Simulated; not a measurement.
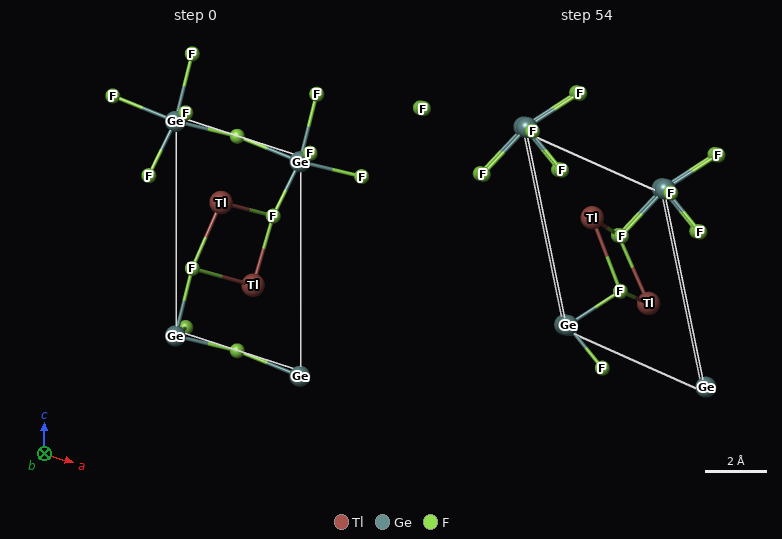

The structure of crystalline Tl2GeF4 (built on the K2MgH4-139 type type) before (left) and after (right) a relaxation, at one scale.

The picture is a ball-and-stick view of the cell of the calculation, reduced to other axes, seen along the b axis. Lengths and directions refer to the drawn axes.

Case: shaken.

Level of theory: DFT, PBEsol, plane waves, PAW. (plane-wave cutoff 420 eV; k-point mesh 6 × 6 × 6; occupations fermi dirac; smearing width 0.05 eV; no spin polarisation; cell and atoms relaxed; force threshold 0.01 eV/Å; at most 120 steps)

Question: What changed between the two?

Answer: The run was cut off at its time limit before the relaxation converged, so the last structure is only a point on the way. An F atom moves most relative to the cell: 1.70 Å roughly along +a. Largest moves by element: F 1.70 Å, Tl 0.60 Å, Ge 0.33 Å. Cell: a 4.356 → 5.044 Å (+15.8 %), b 4.356 → 4.926 Å (+13.1 %), c 7.421 → 7.090 Å (−4.5 %), α 105.8° → 107.9°, β 106.9° → 122.6°, γ 91.3° → 93.7°. Volume +4.9 %. Some distances before and after: F–Ge 2.274 → 3.508 Å, F–Ge 2.248 → 3.056 Å, F–Tl 3.221 → 2.750 Å, F–Ge 2.197 → 1.880 Å. Bond angles that change, for instance: Tl–F–Ge 167.9° → 112.8°, F–Ge–F 108.8° → 84.5°, F–Ge–F 103.3° → 82.8°. The space group stays P1 (No. 1). Over 45 accepted moves (54 points after the start) the energy falls by 158 meV per atom. The largest force component goes from 1.6 to 0.0044 eV/Å. Pressure: 3.08 GPa at the start and −0.01 GPa at the end. The line search rejected the trial steps at points 9, 20, 38, 46, 53 of the run. At 4 points the geometry stayed and the basis and grid were re-selected for the new cell (energy shift of 5.9 meV per atom at most each time). The run took 15 min on 4 threads of Arm Neoverse V1 (shared host), peak memory 0.97 GiB.
